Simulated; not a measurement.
# Run report: Ni, single-point calculation

System: Ni (2 atoms in the cell).
Method: DFT, PBE, all-electron PAW with datasets made for the crystal, scalar-relativistic.

It belongs to a series of runs on one base structure; here: volume scaled by 1, crystal datasets.

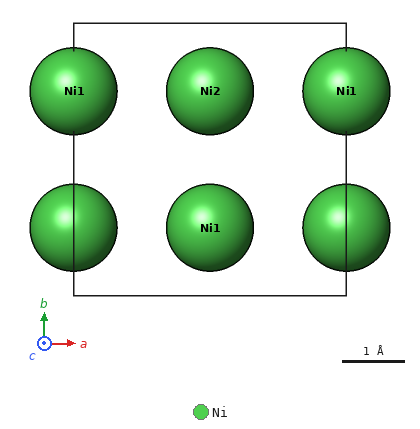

Fig. 1: The structure (spheres-only view of the cell 2 times as large as that of the calculation, set on its symmetry axes, along the c axis; atoms are numbered from 1 in the order of the input).

## Input
```yaml
crystal:
  lattice:
    - [-2.2290240176, 2.2290240176, 1.2101705962]
    - [2.2290240176, -2.2290240176, 1.2101705962]
    - [2.2290240176, 2.2290240176, -1.2101705962]
  atoms:
    - { symbol: Ni, position: [-0.375, -0.125, -0.25], spin: 1.0 }
    - { symbol: Ni, position: [0.375, 0.125, 0.25], spin: 1.0 }
magnetization:
  spin_polarized: true
kpoints:
  mp_grid: { grid: [20, 20, 20] }
scf:
  occupations: { method: fermi_dirac, width: 0.1 }
hamiltonian:
  xc: pbe
  pseudopotentials: { kind: all_electron, datasets: crystal }
output:
  forces: true
  stress: true
  eigenvalues: true
```

Command:
```bash
dft run input.yaml --threads 1 --pin off --max-ram 3072MiB --backend cpu --events-out ev --progress --plain --runs-dir out
```

## Log
```
hamiltonian.pseudopotentials.datasets: crystal makes datasets for this crystal and solves the spheres of its atoms anew in each pass: cutoff 380.0 eV, the density's 1520.0 eV; recipe 509b26e950ff.33, for an error of 0.50 meV an atom under PBE, 1.0 meV for the cell; an energy difference from a run of another recipe may be off by several times the error for the cell, under r2SCAN by more, where some 0.1 meV an atom stays at smaller errors; Ni in spheres of 1.154 Å, 18 of its electrons in bands
Engine: dft, aarch64-unknown-linux-gnu
Pseudopotentials: kind: all_electron
Pseudopotential: Ni, paw, valence charge 18, recommended cutoff 380 eV (normal), crystal/all_electron/pbe/scalar/gaussian/Ni, Koelling and Harmon's equation, gaussian nucleus
Functional definition: PBE
  parameter kappa = 0.804
  parameter beta = 0.06672455060314922
  exchange = pbe_x(kappa = kappa, mu = beta*pi^2/3)
  correlation = pbe_c(beta = beta)
Error: memory limit exceeded: the `scf loop` phase needs 3.26 GiB against the run's memory maximum of 3.00 GiB; largest carriers: site augmentations 2.59 GiB, unmodelled-tail allowance 0.28 GiB, wavefunctions 0.18 GiB, ion tables 0.14 GiB, density mixer 0.03 GiB; this run sums exchange and correlation above basis.xc_grid: 1 (its plan line states the level, which a resume's fixed deck keeps): xc box scratch, where this phase holds it, is freed by typing basis.xc_grid: 1 where that is served, the dense box, on which forces and the stress change with where the atoms sit on the grid; above 1 it holds sets of fields, each of the dense FFT grid's size, one where xc_sum_sets_ram_shed is told, and more where that grid is small for the threads, which a lower --threads can ease, or where more sets divide its points along the first axis more evenly among the threads; basis.xc_grid: 2 can take less where it holds more than four sets; beside a kernel that the sum folds it holds no such fields, which stand under nonlocal-correlation fold; on files that bring a core charge a lower level frees more under converged xc re-evaluation or converged xc re-evaluation excess, where this phase holds it, and far more under ion tables or, behind the SCF, source scf tables, which hold that charge on the exchange–correlation grid, the cube of the level in points for each point of the dense grid (where the key is left out runs that use forces, runs that use the stress, dielectric runs by a finite field, finite-displacement phonons, runs of phonons.displacement_patterns under a GGA or a meta-GGA, phonons by method: dfpt, dielectric runs by the response, runs on support functions, runs on PAW files under a meta-GGA or a hybrid on one, runs at kind: all_electron or under a hybrid on a GGA, runs under a text's formulas of a gradient, and runs on PAW files that evaluate rPW86 or Becke's exchange or LYP's correlation can take a finer level, which can go by the root key accuracy; a number is taken as typed; a frozen pass over a finer state takes that state's level too); a lower level also moves a phonon response's frequencies, a U that a linear-response series measures and a field's Born charges, by the response (dielectric, § Limitations, in the input reference) or by a finite field; with basis.ecutrho_ratio left out a phonons.method: dfpt run under a GGA can take a denser grid at level 1, and more memory; under checkpoint.post_process_only, output.atomic_orbital_hamiltonian's pass stands at its saved state's level: that level is lowered only in the run that saves the state, and a lower --threads takes less chiefly on a dense grid that is small for the threads; wavefunction blocks cannot be spilled: a run that solves its atoms' spheres anew in each pass reads every wavefunction block at once
with nothing else changed it takes a maximum of at least 3.27 GiB, with nothing to spare, and 3.59 GiB leaves up to a tenth: --max-ram 3.59GiB where that set the maximum, else more of the term that did, and with no share typed, where 3.59 GiB is over 0.88 of the host's memory or its container's limit, a share of 0.88 or more that holds the maximum too (--max-ram-frac F), where one does; The budget is ten elevenths of this run's memory maximum, which was set by `override`, `--max-ram`. Only more of that lifts it, as far as the next of its terms, where there is one: `probe`, the memory found free on the host or within its container's limit (plus what this process already holds); `hard-limit-fraction`, `--max-ram-frac`'s share of the host's memory or its container's limit, at most the whole. Or run on fewer --threads (every phase holds memory for each worker), or reduce the deck (k-points, bands, cutoff, basis.xc_grid; a resume cannot: its deck is fixed); --dry-run prints the memory plan (there is none under scf.eigensolver.kind: dense, nor of a phonons: deck that is refused for the q-mesh of its integrals; under relax.cell it leaves out what runs after the relaxation; the manual's page Python interface lists what else it leaves out, under The engine at run.memory_plan())
```

## Outcome

- outcome: refused by the program
- space group (tolerance 0.01 Å): I4₁/amd (141)
- hardware: 1 thread of Arm Neoverse V2, 24 GiB of memory available, shared host

The program refused the input: “memory limit exceeded: the `scf loop` phase needs 3.26 GiB against the run's memory maximum of 3.00 GiB; largest carriers: site augmentations 2.59 GiB, unmodelled-tail allowance 0.28 GiB, wavefunctions 0.18 GiB, ion tables 0.14 GiB, density mixer 0.03 GiB …”

The run behind this (2 atoms in its input) lasted 0.52 s of wall time on one thread of Arm Neoverse V2. The machine was shared, and the program was a development build.
